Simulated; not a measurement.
# Electron bands of WGe₂N₄ monolayer in an electric field

WGe₂N₄ monolayer, a = 2.997 Å in the plane. Calculated with the PBE functional (a plane-wave cutoff of 420 eV and 18 × 18 × 1 k-points). The field stands at right angles to the layer. Each panel has its zero at its own valence-band top.

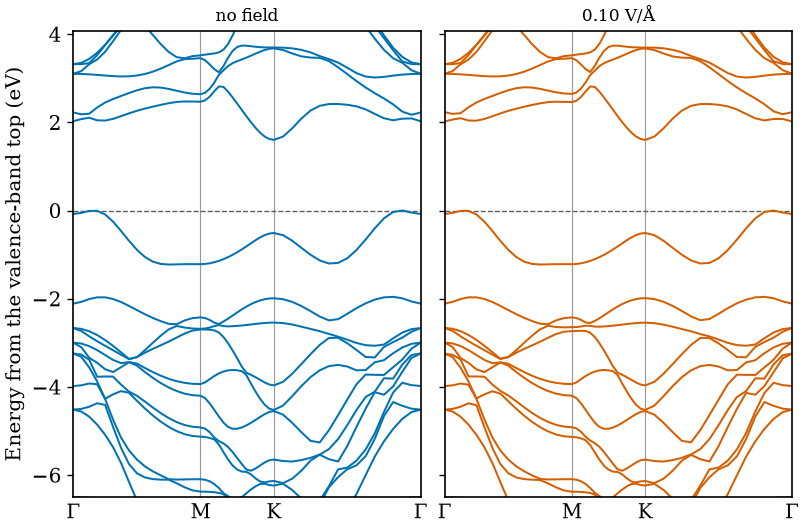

| field | gap on the path (eV) | smallest vertical gap (eV) | valence top | conduction bottom |
| --- | --- | --- | --- | --- |
| no field | 1.60 | 2.05 | between Γ and K (about 12 % of the way from Γ) | K |
| 0.10 V/Å | 1.60 | 2.05 | between Γ and K (about 12 % of the way from Γ) | K |

The gap on this path changes by less than 0.01 eV. PBE as a rule gives too small a gap, so the measured one is probably larger. Spin–orbit coupling is left out.

What the underlying runs cost (PBE-D3(BJ), Ge2WN4, 7 atoms, k-mesh 18×18×1, cutoff 420 eV), all on 2 threads of Arm Neoverse V2, shared host:

| run | wall time |
| --- | --- |
| SCF, bands and DOS | 24 s |
| SCF and bands | 25 s |
